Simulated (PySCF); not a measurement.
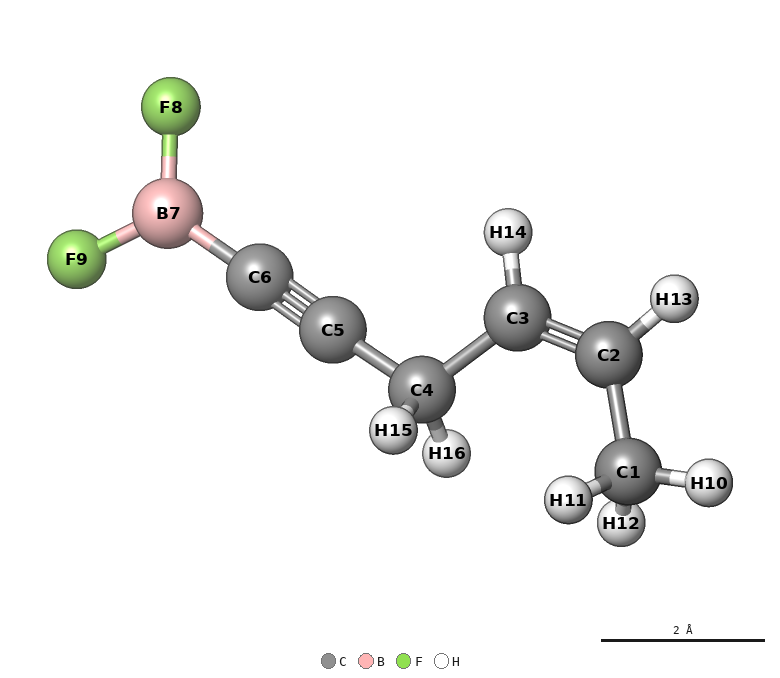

The view is orthographic, and the bar gives the scale. Computed geometry: GFN2-xTB optimisation. No frequency run is at hand to confirm it as a minimum.

Reconstruct the coordinates (Å) as seen: x to the right, y up, z towards the viewer, origin at the mean of the atomic positions.

```xyz
16
C6H7BF2
C    2.27  -1.46   1.17
C    2.03  -0.03   0.83
C    0.90   0.43   0.30
C   -0.27  -0.46  -0.03
C   -1.37   0.28  -0.60
C   -2.27   0.93  -1.08
B   -3.40   1.71  -1.69
F   -3.36   3.02  -1.84
F   -4.52   1.15  -2.10
H    3.26  -1.60   1.60
H    1.53  -1.81   1.90
H    2.18  -2.09   0.29
H    2.83   0.66   1.03
H    0.79   1.48   0.07
H   -0.62  -0.96   0.88
H    0.03  -1.24  -0.73
```

The TDDFT B3LYP/def2-SVPD run behind this (16 atoms in its input) took 92 s of wall time on one thread of Arm Neoverse N1, with a peak memory of 0.94 GiB. The host was shared with other jobs, which can slow a run.
